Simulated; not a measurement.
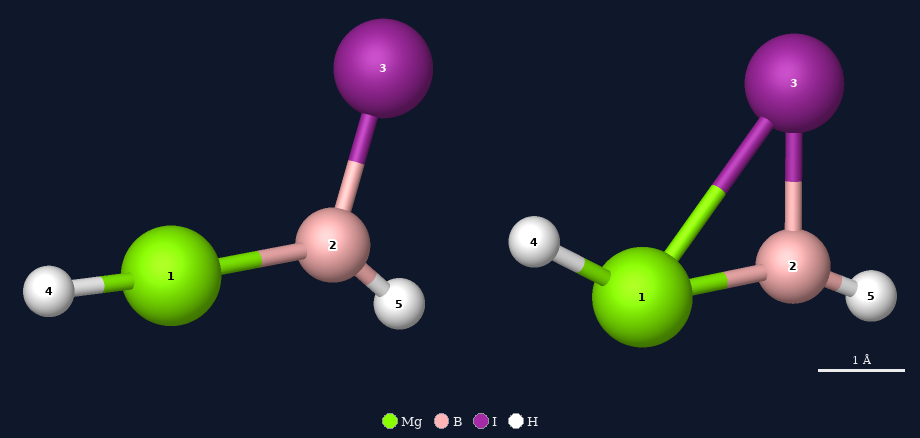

Two geometries of MgBH₂I, drawn at one scale. One is the start of a relaxation, the other its converged end. A ball-and-stick model, seen at a tilt.

All numbers below come from RKS PBE0-D4/def2-TZVP. (force threshold 0.005 eV/Å; at most 200 steps)

Which geometry has the lower energy?

Answer. The left one is the relaxed one. The atom that moves furthest after the best rigid fit is I3 (0.69 Å). Largest moves by element: I 0.69 Å, H 0.66 Å, Mg 0.30 Å, B 0.25 Å. Some distances before and after: Mg1–I3 3.179 → 3.707 Å, Mg1–B2 2.111 → 2.263 Å, Mg1–H4 1.680 → 1.707 Å, B2–H5 1.176 → 1.197 Å. Bond angles that change, for instance: B2–Mg1–H4 147.4° → 177.0°, Mg1–B2–I3 96.6° → 114.4°, Mg1–B2–H5 152.8° → 135.7°. Over 8 geometry steps the energy falls by 5.27 kcal/mol. Largest force component: 0.74 eV/Å at the start, 0.0038 eV/Å at the end. The run took of the order of 80 core-seconds on a shared host.
